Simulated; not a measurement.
# Geometry relaxation of CsH3O2 (part 1 of 2)

The run: geometry relaxation of CsH3O2 (6 atoms in the cell). Method and program: DFT, r2SCAN+rVV10, plane waves, PAW, no spin polarisation.

The structure was built on a prototype by a generator; it need not be a known phase. The geometry comes from this level: PBEsol. Figures and captions count atoms from 1; the log counts them from 0 in places.

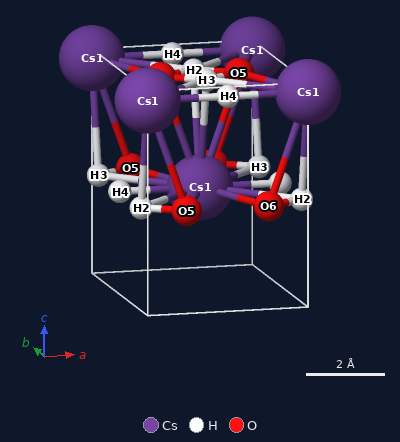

Figure 1. The input geometry (ball-and-stick view of the cell 2 times as large as that of the calculation, set on its symmetry axes, seen slightly off an axis; atoms are numbered from 1 in the order of the input).

**Input file**
```yaml
crystal:
  lattice:
    - [-2.809493611, 2.1453680862, 2.961760975]
    - [2.809493611, -2.1453680862, 2.961760975]
    - [2.809493611, 2.1453680862, -2.961760975]
  atoms:
    - { symbol: Cs, position: [-0.0416660663, -0.0416660663, 0.0] }
    - { symbol: H, position: [0.4583333733, 0.34269602, 0.8843626467] }
    - { symbol: H, position: [0.4583333733, 0.5739707265, 0.1156373533] }
    - { symbol: H, position: [0.4583282815, 0.9583282815, 0.5] }
    - { symbol: O, position: [0.7020823915, 0.4583355191, 0.2437468724] }
    - { symbol: O, position: [0.2145886467, 0.4583355191, 0.7562531276] }
kpoints:
  mp_grid: { grid: [6, 6, 6] }
hamiltonian:
  xc: r2scan
  dispersion: rvv10
scf:
  occupations: { method: fermi_dirac, width: 0.03 }
relax:
  f_tol: 0.01
  cell: {}
  max_steps: 120
output:
  write_density: true
  write_potential: true
  elf: true
  volumetric_format: npy
```

Command:
```bash
dft run input.yaml --threads 2 --pin off --max-ram 2211MiB --backend cpu --events-out ev --progress --plain --runs-dir out
```

**What the program printed**
```
Warning: the atoms were moved onto the symmetric positions of the space group found under crystal.symmetry.tolerance 1.0e-5 (fractional; no operation is sought that the atoms, as they stand in a round, miss by more than twice it, and no atom is moved by as much as it), and the run uses the moved positions. Before a round's move an operation carried an atom to 5.98e-5 Å from where it should land, the largest such distance. Atom 3 (counting from 0) moved farthest, by 2.99e-5 Å; the longest move in fractions of the cell, of whichever atom, is 0.71 of the tolerance, in 1 round. To run the atoms as typed, lower crystal.symmetry.tolerance until the operations that they miss are no longer found, or set crystal.symmetry.detect: false (a key that needs symmetry detection or time reversal refuses this as the deck is read). The positions used, in the order of the run's atom list: position: [-0.041666666666666644, -0.041666666666666664, 0.0]; position: [0.4583333333333333, 0.34269598005833324, 0.884362646725]; position: [0.4583333333333333, 0.5739706866083334, 0.115637353275]; position: [0.4583333333333333, 0.9583333333333333, 0.5]; position: [0.7020802057333333, 0.45833333333333326, 0.2437468724]; position: [0.2145864609333333, 0.45833333333333326, 0.7562531276];
Engine: dft, aarch64-unknown-linux-gnu
Pseudopotentials: kind: paw
Pseudopotential: Cs, paw, valence charge 9, recommended cutoff 500 eV (meta_gga), Cs.paw
Pseudopotential: H, paw, valence charge 1, recommended cutoff 500 eV (meta_gga), H.paw
Pseudopotential: O, paw, valence charge 6, recommended cutoff 500 eV (meta_gga), O.paw
Functional definition: r2SCAN+rVV10
  parameter k0 = 0.174
  parameter k1 = 0.065
  parameter a1 = 4.9479
  exchange = r2scan_x(k0 = k0, k1 = k1, a1 = a1)
  correlation = r2scan_c + rvv10(11.95, 0.0093)
Crystal: 6 atoms, lattice volume = 71.407 Å³
Basis set: ecut = 500 eV, 1819 PW (Γ), exchange–correlation on 160×160×160 points (64 copies of the dense FFT grid, shifted against one another)
Bands: 18, of which v1, the nominal top of the filled ones, is band 12 counted from 1 (11 counted from 0)
Symmetry: 8 space group operations
Space group: Immm (ITA 71), of the structure as read, at distance tolerance 4.1e-5 Å
k-points: 46 of 216
Non-local potential: Cs, projectors of the file, l = 0: 3, l = 1: 2, l = 2: 2, l = 3: 2
Non-local potential: H, projectors of the file, l = 0: 2, l = 1: 1
Non-local potential: O, projectors of the file, l = 0: 2, l = 1: 2, l = 2: 1
PAW form: soft (Blöchl's): semilocal exchange-correlation on the pseudo side does not see the compensation charge
rVV10 density: all electrons in the spheres
PAW frozen core: Cs, regenerated for the run's functional (the file was generated under x = pbe(κ = 0.804, μ = 0.2195149727645171), c = pbe(β = 0.06672455060314922))
PAW frozen core: O, regenerated for the run's functional (the file was generated under x = pbe(κ = 0.804, μ = 0.2195149727645171), c = pbe(β = 0.06672455060314922))
PAW one-centre angular grid: Cs, 302 points (default); XC on 160 Gauss nodes
PAW one-centre angular grid: H, 302 points (default); XC on 160 Gauss nodes
PAW one-centre angular grid: O, 302 points (default); XC on 160 Gauss nodes
Initial density: superposition of atomic densities (neutral atoms: chi_scale 0, normalization atom), corrected by the library's trained network
Initial wavefunctions: pseudopotential atomic-orbital guess
Functional: x = r2scan, c = r2scan + rvv10(b = 11.95, C = 0.0093); τ floored in thin density (d = 2e-4 eV/Å³)
SCF iter   1: F=—  HF=-6863.254841 eV  |F-HF|=—  |Δ(HF+E_count)|=         —  Δρ=1.87e-2  dr2=4.25e-1  dr2_τ=1.64e-1  ethr=1.77e-3  ⟨swp⟩=6.5  Hψ=4850  notcnv=0  defer=8
preconditioner: auto → none  [insulator: Δε(μ)=0.913 eV  Ē_g=15.384 eV  σ=0.030 eV  W_gap=1.00  n_scr=16 (ndim 8)  ℏωp=21.5 eV  f_vac=0.023  D(μ)=0.00/eV (n_scr^D=0)  ε∞_Penn≈3.0]
SCF iter   2: F=—  HF=-6863.144098 eV  |F-HF|=—  |Δ(HF+E_count)|=   1.11e-1  Δρ=1.24e-2  dr2=5.84e-2  dr2_τ=1.46e-2  ethr=1.77e-3  ⟨swp⟩=3.3  Hψ=1872  notcnv=0  defer=64
SCF iter   3: F=—  HF=-6863.129681 eV  |F-HF|=—  |Δ(HF+E_count)|=   1.44e-2  Δρ=2.67e-3  dr2=5.00e-3  dr2_τ=5.46e-4  ethr=2.44e-4  ⟨swp⟩=2.3  Hψ=1729  notcnv=0  defer=58
SCF iter   4: F=—  HF=-6863.128780 eV  |F-HF|=—  |Δ(HF+E_count)|=   9.01e-4  Δρ=1.04e-3  dr2=3.65e-4  dr2_τ=3.16e-5  ethr=2.08e-5  ⟨swp⟩=2.6  Hψ=1460  notcnv=0  defer=58
SCF iter   5: F=—  HF=-6863.128885 eV  |F-HF|=—  |Δ(HF+E_count)|=   1.05e-4  Δρ=2.17e-4  dr2=1.56e-5  dr2_τ=1.23e-6  ethr=1.52e-6  ⟨swp⟩=2.5  Hψ=1363  notcnv=0  defer=58
SCF iter   6: F=—  HF=-6863.128895 eV  |F-HF|=—  |Δ(HF+E_count)|=   9.74e-6  Δρ=2.68e-5  dr2=2.79e-7  dr2_τ=1.99e-8  ethr=6.48e-8  ⟨swp⟩=2.1  Hψ=1228  notcnv=0  defer=58
SCF iter   7: F=-6863.128895 eV  HF=-6863.128895 eV  |F-HF|=2.33e-9  |Δ(HF+E_count)|=   1.85e-7  Δρ=3.48e-6  dr2=6.33e-9  dr2_τ=5.58e-10  ethr=4.17e-10  ⟨swp⟩=9.1  Hψ=5103  notcnv=0
SCF 1 converged in 7 iterations: F = -6863.128895 eV  dr2 = 6.33e-9
  greatest PAW one-centre occupation: 0.919 electrons in one spin orbital (limit 2), on the Cs atom at site 0 (counted from 0), in its partial waves of l = 0
relax step   1: F+E_penalty+E_count = -6863.12889469 eV  Δ(F+E_penalty+E_count) = +0.000e0 eV  max|allowed force component| = 2.205e-1 eV/Å  Δτ_max = 0.0000 Å  P = -0.142 GPa  Ω = 71.407 Å³  (7 SCF iters, dr2 threshold 1.00e-7 eV, accepted)
Crystal: 6 atoms, lattice volume = 72.011 Å³
Basis set: ecut = 500 eV, 1827 PW (Γ), exchange–correlation on 160×160×160 points (64 copies of the dense FFT grid, shifted against one another)
rVV10 density: all electrons in the spheres
Initial density: handed on by an earlier stage of this run
Initial wavefunctions: those handed on with the density
iter 1 solved again at ethr=2.14e-6 eV; its pass at ethr=3.10e-3 eV (dr2=5.14e-4 eV) is discarded
SCF iter   1: F=—  HF=-6863.127866 eV  |F-HF|=—  |Δ(HF+E_count)|=         —  Δρ=1.43e-3  dr2=5.12e-4  dr2_τ=3.23e-3  ethr=2.14e-6  ⟨swp⟩=2.3  Hψ=6256  notcnv=0
preconditioner: auto → none  [insulator: Δε(μ)=1.101 eV  Ē_g=15.064 eV  σ=0.030 eV  W_gap=1.00  n_scr=16 (ndim 8)  ℏωp=21.4 eV  f_vac=0.015  D(μ)=0.00/eV (n_scr^D=0)  ε∞_Penn≈3.0]
SCF iter   2: F=—  HF=-6863.132225 eV  |F-HF|=—  |Δ(HF+E_count)|=   4.36e-3  Δρ=6.82e-4  dr2=9.06e-5  dr2_τ=1.56e-5  ethr=2.13e-6  ⟨swp⟩=2.0  Hψ=1656  notcnv=0
SCF iter   3: F=—  HF=-6863.132279 eV  |F-HF|=—  |Δ(HF+E_count)|=   5.38e-5  Δρ=2.78e-4  dr2=2.76e-5  dr2_τ=4.66e-6  ethr=3.78e-7  ⟨swp⟩=2.0  Hψ=1280  notcnv=0
SCF iter   4: F=—  HF=-6863.132279 eV  |F-HF|=—  |Δ(HF+E_count)|=   1.54e-7  Δρ=7.43e-5  dr2=9.37e-7  dr2_τ=2.68e-7  ethr=1.15e-7  ⟨swp⟩=2.0  Hψ=1273  notcnv=0
SCF iter   5: F=-6863.132280 eV  HF=-6863.132280 eV  |F-HF|=6.29e-8  |Δ(HF+E_count)|=   1.30e-6  Δρ=1.50e-5  dr2=4.07e-8  dr2_τ=7.92e-9  ethr=2.50e-9  ⟨swp⟩=9.2  Hψ=5020  notcnv=0
SCF 2 converged in 5 iterations: F = -6863.132280 eV  dr2 = 4.07e-8
relax step   2: F+E_penalty+E_count = -6863.13228022 eV  Δ(F+E_penalty+E_count) = -3.386e-3 eV  max|allowed force component| = 1.363e-1 eV/Å  Δτ_max = 0.0137 Å  P = -0.283 GPa  Ω = 72.011 Å³  energy of the carried Pulay correction = -2.634e-4 eV  (5 SCF iters, dr2 threshold 6.00e-7 eV, accepted)
Crystal: 6 atoms, lattice volume = 71.926 Å³
rVV10 density: all electrons in the spheres
iter 1 solved again at ethr=6.02e-7 eV; its pass at ethr=3.10e-3 eV (dr2=1.45e-4 eV) is discarded
SCF iter   1: F=—  HF=-6863.132807 eV  |F-HF|=—  |Δ(HF+E_count)|=         —  Δρ=6.99e-4  dr2=1.56e-4  dr2_τ=4.64e-4  ethr=6.02e-7  ⟨swp⟩=2.3  Hψ=5418  notcnv=0
preconditioner: auto → none  [insulator: Δε(μ)=1.093 eV  Ē_g=15.083 eV  σ=0.030 eV  W_gap=1.00  n_scr=16 (ndim 8)  ℏωp=21.4 eV  f_vac=0.014  D(μ)=0.00/eV (n_scr^D=0)  ε∞_Penn≈3.0]
SCF iter   2: F=—  HF=-6863.132954 eV  |F-HF|=—  |Δ(HF+E_count)|=   1.47e-4  Δρ=3.44e-4  dr2=3.15e-5  dr2_τ=8.39e-6  ethr=6.02e-7  ⟨swp⟩=2.0  Hψ=1338  notcnv=0
SCF iter   3: F=—  HF=-6863.132951 eV  |F-HF|=—  |Δ(HF+E_count)|=   2.41e-6  Δρ=1.80e-4  dr2=4.34e-6  dr2_τ=7.90e-7  ethr=1.31e-7  ⟨swp⟩=2.1  Hψ=1145  notcnv=0
SCF iter   4: F=-6863.132954 eV  HF=-6863.132954 eV  |F-HF|=1.02e-7  |Δ(HF+E_count)|=   2.41e-6  Δρ=3.34e-5  dr2=1.53e-7  dr2_τ=3.38e-8  ethr=2.50e-9  ⟨swp⟩=7.3  Hψ=5492  notcnv=0
SCF 3 converged in 4 iterations: F = -6863.132954 eV  dr2 = 1.53e-7
relax step   3: F+E_penalty+E_count = -6863.13295362 eV  Δ(F+E_penalty+E_count) = -6.734e-4 eV  max|allowed force component| = 2.810e-2 eV/Å  Δτ_max = 0.0019 Å  P = -0.034 GPa  Ω = 71.926 Å³  energy of the carried Pulay correction = -2.265e-4 eV  (4 SCF iters, dr2 threshold 6.00e-7 eV, accepted)
Crystal: 6 atoms, lattice volume = 71.864 Å³
rVV10 density: all electrons in the spheres
iter 1 solved again at ethr=3.82e-8 eV; its pass at ethr=3.10e-3 eV (dr2=9.17e-6 eV) is discarded
SCF iter   1: F=—  HF=-6863.132974 eV  |F-HF|=—  |Δ(HF+E_count)|=         —  Δρ=2.67e-4  dr2=8.36e-6  dr2_τ=8.62e-5  ethr=3.82e-8  ⟨swp⟩=2.8  Hψ=5485  notcnv=0
preconditioner: auto → none  [insulator: Δε(μ)=1.087 eV  Ē_g=15.085 eV  σ=0.030 eV  W_gap=1.00  n_scr=16 (ndim 8)  ℏωp=21.5 eV  f_vac=0.014  D(μ)=0.00/eV (n_scr^D=0)  ε∞_Penn≈3.0]
SCF iter   2: F=—  HF=-6863.133015 eV  |F-HF|=—  |Δ(HF+E_count)|=   4.09e-5  Δρ=1.41e-4  dr2=2.15e-6  dr2_τ=5.43e-7  ethr=3.48e-8  ⟨swp⟩=2.0  Hψ=1367  notcnv=0
SCF iter   3: F=—  HF=-6863.133017 eV  |F-HF|=—  |Δ(HF+E_count)|=   1.97e-6  Δρ=3.79e-5  dr2=6.46e-7  dr2_τ=8.66e-8  ethr=8.96e-9  ⟨swp⟩=2.3  Hψ=1291  notcnv=0
SCF iter   4: F=-6863.133017 eV  HF=-6863.133017 eV  |F-HF|=1.36e-8  |Δ(HF+E_count)|=   1.04e-7  Δρ=7.15e-6  dr2=2.37e-8  dr2_τ=3.27e-9  ethr=2.06e-10  ⟨swp⟩=7.1  Hψ=5251  notcnv=0
SCF 4 converged in 4 iterations: F = -6863.133017 eV  dr2 = 2.37e-8
relax step   4: F+E_penalty+E_count = -6863.13301709 eV  Δ(F+E_penalty+E_count) = -6.347e-5 eV  max|allowed force component| = 4.135e-3 eV/Å  Δτ_max = 0.0010 Å  P = +0.023 GPa  Ω = 71.864 Å³  energy of the carried Pulay correction = -1.996e-4 eV  (4 SCF iters, dr2 threshold 4.94e-8 eV, accepted)
rVV10 density: all electrons in the spheres
Initial wavefunctions: pseudopotential atomic-orbital guess (no wavefunctions were taken with the density)
iter 1 solved again at ethr=2.87e-7 eV; its pass at ethr=3.10e-3 eV (dr2=6.88e-5 eV) is discarded
SCF iter   1: F=—  HF=-6863.133252 eV  |F-HF|=—  |Δ(HF+E_count)|=         —  Δρ=2.52e-5  dr2=5.71e-8  dr2_τ=1.65e-7  ethr=2.87e-7  ⟨swp⟩=3.1  Hψ=7570  notcnv=0
eigensolver tolerance schedule: the retry pair's looser diagonalisation over-reported the residual by 1204.67 of it (diagonalisation noise at 0.13 of the residual, at the tolerance the schedule requests for it); recorded, not acted on — ethr = c·dr2/N_el stays at c = 1.0e-1
preconditioner: auto → none  [insulator: Δε(μ)=1.085 eV  Ē_g=15.084 eV  σ=0.030 eV  W_gap=1.00  n_scr=16 (ndim 8)  ℏωp=21.5 eV  f_vac=0.014  D(μ)=0.00/eV (n_scr^D=0)  ε∞_Penn≈3.0]
SCF iter   2: F=—  HF=-6863.133252 eV  |F-HF|=—  |Δ(HF+E_count)|=   1.48e-7  Δρ=1.21e-5  dr2=1.13e-8  dr2_τ=2.21e-8  ethr=2.38e-10  ⟨swp⟩=2.9  Hψ=1545  notcnv=0
SCF iter   3: F=—  HF=-6863.133252 eV  |F-HF|=—  |Δ(HF+E_count)|=   6.64e-8  Δρ=4.86e-6  dr2=2.66e-9  dr2_τ=3.32e-9  ethr=4.71e-11  ⟨swp⟩=2.0  Hψ=1335  notcnv=0
SCF iter   4: F=—  HF=-6863.133252 eV  |F-HF|=—  |Δ(HF+E_count)|=   1.05e-8  Δρ=5.81e-7  dr2=6.10e-11  dr2_τ=4.25e-11  ethr=1.11e-11  ⟨swp⟩=2.0  Hψ=1341  notcnv=0
SCF iter   5: F=-6863.133252 eV  HF=-6863.133252 eV  |F-HF|=1.82e-12  |Δ(HF+E_count)|=  1.22e-10  Δρ=1.15e-7  dr2=1.68e-12  dr2_τ=9.52e-13  ethr=1.00e-12  ⟨swp⟩=6.5  Hψ=3836  notcnv=0
SCF 5 converged in 5 iterations: F = -6863.133252 eV  dr2 = 1.68e-12
relax step   5: F+E_penalty+E_count = -6863.13325185 eV  Δ(F+E_penalty+E_count) = -2.348e-4 eV  max|allowed force component| = 3.993e-3 eV/Å  Δτ_max = 0.0000 Å  P = +0.022 GPa  Ω = 71.864 Å³  stress off target by 5.84e-2 GPa  SCF on the basis re-selected at this cell (its energy is not comparable with the rows above)  (5 SCF iters)
basis re-selected at this cell: Δ(F+E_penalty+E_count) = -2.348e-4 eV, ΔP = -0.002 GPa vs the last step (what re-selecting the basis moved, of the pressure what is left beyond the Pulay correction that the steps carried, after the strain that the cell walked since its last selection, with what the two solves' SCF thresholds leave and, on support functions, any second-order correction that the steps lacked; it is no measure of the basis error at this ecutwfc). This SCF's stress stands 5.84e-2 GPa from its target on what of the cell is left free (relax.cell.stress_tol is 5.00e-2 GPa) and its largest allowed force component is 3.99e-3 eV/Å (relax.f_tol is 1.00e-2 eV/Å): not within both, so this SCF does not close the relaxation
Crystal: 6 atoms, lattice volume = 71.891 Å³
rVV10 density: all electrons in the spheres
iter 1 solved again at ethr=2.09e-8 eV; its pass at ethr=3.10e-3 eV (dr2=5.02e-6 eV) is discarded
SCF iter   1: F=—  HF=-6863.133228 eV  |F-HF|=—  |Δ(HF+E_count)|=         —  Δρ=1.45e-4  dr2=5.04e-6  dr2_τ=2.87e-5  ethr=2.09e-8  ⟨swp⟩=2.7  Hψ=5289  notcnv=0
preconditioner: auto → none  [insulator: Δε(μ)=1.083 eV  Ē_g=15.083 eV  σ=0.030 eV  W_gap=1.00  n_scr=16 (ndim 8)  ℏωp=21.5 eV  f_vac=0.014  D(μ)=0.00/eV (n_scr^D=0)  ε∞_Penn≈3.0]
SCF iter   2: F=—  HF=-6863.133243 eV  |F-HF|=—  |Δ(HF+E_count)|=   1.49e-5  Δρ=7.49e-5  dr2=7.73e-7  dr2_τ=1.49e-7  ethr=2.09e-8  ⟨swp⟩=2.0  Hψ=1328  notcnv=0
SCF iter   3: F=—  HF=-6863.133244 eV  |F-HF|=—  |Δ(HF+E_count)|=   3.25e-7  Δρ=2.22e-5  dr2=1.18e-7  dr2_τ=2.02e-8  ethr=3.22e-9  ⟨swp⟩=2.2  Hψ=1174  notcnv=0
SCF iter   4: F=—  HF=-6863.133244 eV  |F-HF|=—  |Δ(HF+E_count)|=   1.01e-8  Δρ=7.08e-6  dr2=1.39e-8  dr2_τ=2.97e-9  ethr=4.91e-10  ⟨swp⟩=2.1  Hψ=1302  notcnv=0
SCF iter   5: F=-6863.133244 eV  HF=-6863.133244 eV  |F-HF|=1.96e-10  |Δ(HF+E_count)|=  6.28e-10  Δρ=1.93e-6  dr2=5.97e-10  dr2_τ=1.66e-10  ethr=3.55e-11  ⟨swp⟩=7.8  Hψ=4296  notcnv=0
SCF 6 converged in 5 iterations: F = -6863.133244 eV  dr2 = 5.97e-10
relax step   6: F+E_penalty+E_count = -6863.13324361 eV  Δ(F+E_penalty+E_count) = +8.236e-6 eV  max|allowed force component| = 1.311e-3 eV/Å  Δτ_max = 0.0006 Å  P = +0.004 GPa  Ω = 71.891 Å³  energy of the carried Pulay correction = -1.803e-5 eV  (5 SCF iters, dr2 threshold 8.53e-9 eV, accepted)
rVV10 density: all electrons in the spheres
iter 1 solved again at ethr=2.83e-7 eV; its pass at ethr=3.10e-3 eV (dr2=6.79e-5 eV) is discarded
SCF iter   1: F=—  HF=-6863.133258 eV  |F-HF|=—  |Δ(HF+E_count)|=         —  Δρ=2.52e-6  dr2=1.48e-9  dr2_τ=1.08e-9  ethr=2.83e-7  ⟨swp⟩=3.1  Hψ=7536  notcnv=0
eigensolver tolerance schedule: the retry pair's looser diagonalisation over-reported the residual by 45747.52 of it (diagonalisation noise at an unbounded share of the residual, at the tolerance the schedule requests for it); recorded, not acted on — ethr = c·dr2/N_el stays at c = 1.0e-1
preconditioner: auto → none  [insulator: Δε(μ)=1.081 eV  Ē_g=15.083 eV  σ=0.030 eV  W_gap=1.00  n_scr=16 (ndim 8)  ℏωp=21.5 eV  f_vac=0.014  D(μ)=0.00/eV (n_scr^D=0)  ε∞_Penn≈3.0]
SCF iter   2: F=—  HF=-6863.133258 eV  |F-HF|=—  |Δ(HF+E_count)|=   3.09e-7  Δρ=1.43e-6  dr2=6.99e-10  dr2_τ=2.07e-10  ethr=6.18e-12  ⟨swp⟩=4.1  Hψ=2105  notcnv=0
SCF iter   3: F=—  HF=-6863.133258 eV  |F-HF|=—  |Δ(HF+E_count)|=  2.64e-11  Δρ=8.08e-7  dr2=7.92e-11  dr2_τ=5.90e-11  ethr=2.91e-12  ⟨swp⟩=2.1  Hψ=1129  notcnv=0
SCF iter   4: F=-6863.133258 eV  HF=-6863.133258 eV  |F-HF|=6.37e-12  |Δ(HF+E_count)|=  2.28e-10  Δρ=1.86e-7  dr2=1.09e-11  dr2_τ=3.19e-12  ethr=1.00e-12  ⟨swp⟩=7.2  Hψ=4225  notcnv=0
SCF 7 converged in 4 iterations: F = -6863.133258 eV  dr2 = 1.09e-11
relax step   7: F+E_penalty+E_count = -6863.13325800 eV  Δ(F+E_penalty+E_count) = -1.439e-5 eV  max|allowed force component| = 1.328e-3 eV/Å  Δτ_max = 0.0000 Å  P = +0.004 GPa  Ω = 71.891 Å³  stress off target by 1.50e-2 GPa  SCF on the basis re-selected at this cell (its energy is not comparable with the rows above)  (4 SCF iters)
```

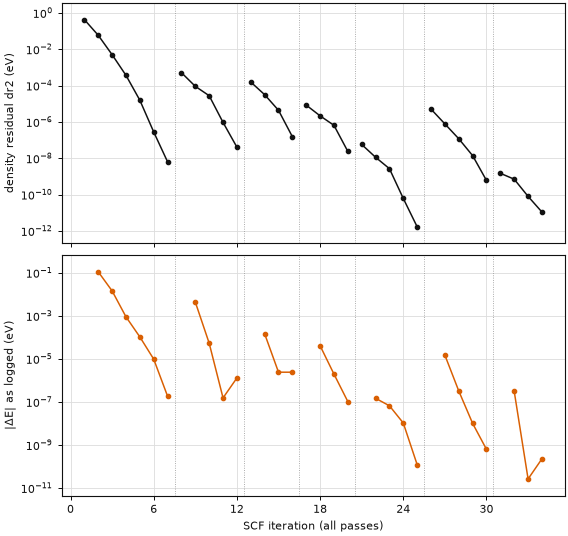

Figure 2. Convergence of the self-consistent field: density residual dr2 and size of the energy change against the SCF iteration. The dotted lines part the SCF passes of the relaxation: geometry steps, rejected trials and re-solves on a re-selected basis. The 7 passes take 4 to 7 iterations each, 34 in all.

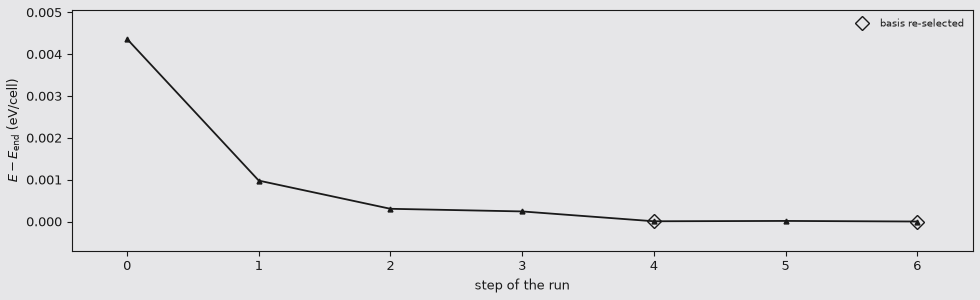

Figure 3. Progress of the relaxation, step by step (the first geometry is step 0 here and step 1 in the log).

Run time: the r2SCAN+rVV10 relaxation behind this (6 atoms in its input) took 60 s (wall time) on 2 threads of Arm Neoverse V1, with a peak memory of 0.71 GiB. The host was shared, so the time is rough. The program was a development build.
